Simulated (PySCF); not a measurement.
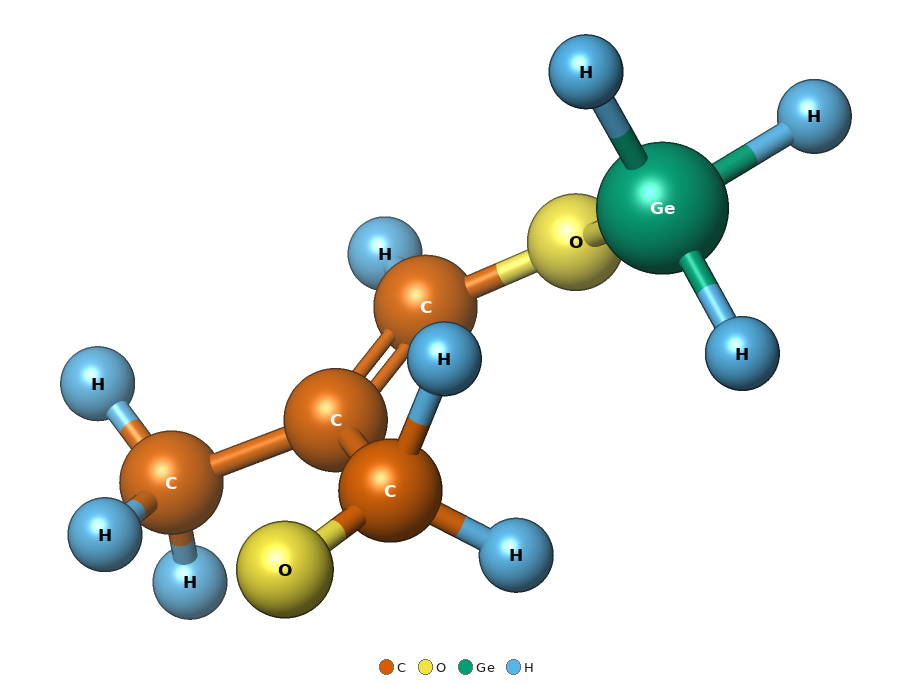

State: charge −1, singlet. The geometry was computed by an optimisation with GFN2-xTB. No frequency run is at hand to confirm it as a minimum. Method: ωB97X-D/def2-SVPD, gas phase (PySCF 2.14.0).

Estimate the HOMO energy (Kohn–Sham orbital).

−2.58 eV.

Give the mean static polarisability at this level.

106.4 bohr³.

The geometry is semi-empirical. Around Ge such bond lengths and angles can be off by a tenth of an ångström or more and by several degrees, and values that hang on the shape move with them.

The TDDFT wB97X-D/def2-SVPD run behind this (16 atoms in its input) took 96 s (wall time) on one thread of Arm Neoverse N1, with a peak memory of 1 GiB. The host was shared with other jobs.
